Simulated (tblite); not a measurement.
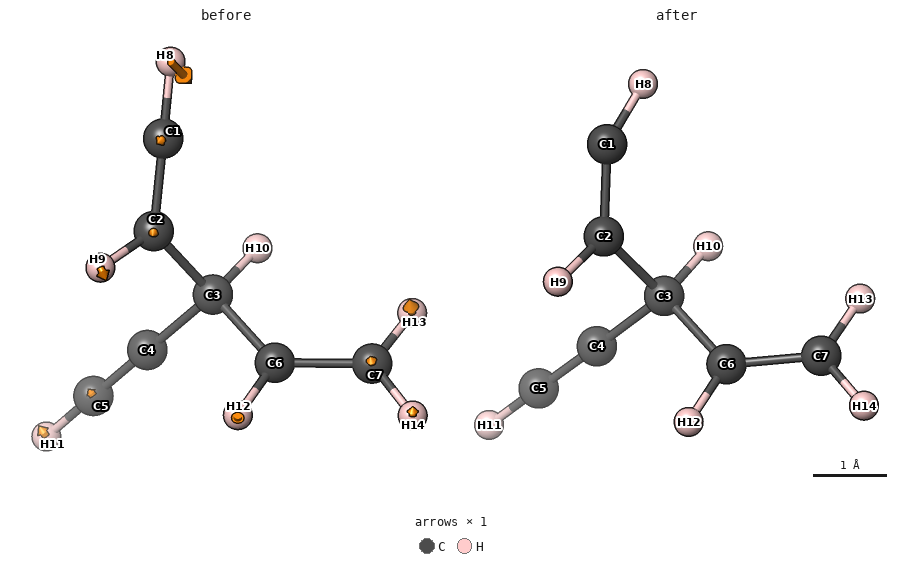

The structure of C7H7 (multiplicity 2) before (left) and after (right) a relaxation, at one scale. The orange arrows give the displacements, at their true length.

A ball-and-stick model, seen at a tilt.

The calculation used GFN2-xTB geometry optimisation, gas phase in tblite 0.8.0. 

Q: Describe what moved and what it gained.

A: The largest move after the best rigid fit is that of H8, 0.62 Å. Largest moves by element: H 0.62 Å, C 0.15 Å. Among the contacts that change: C2–C3 1.504 → 1.559 Å, C3–C4 1.479 → 1.445 Å, C6–C7 1.348 → 1.322 Å, C5–H11 1.071 → 1.049 Å. Among the angles between lasting bonds that change: C2–C1–H8 179.4° → 139.4°, C1–C2–H9 117.7° → 123.0°, C3–C2–H9 116.4° → 112.3°. After 86 geometry steps the energy has fallen by 6.24 kcal/mol. The run took 0.42 s on 1 thread of Arm Neoverse V1 (shared host).
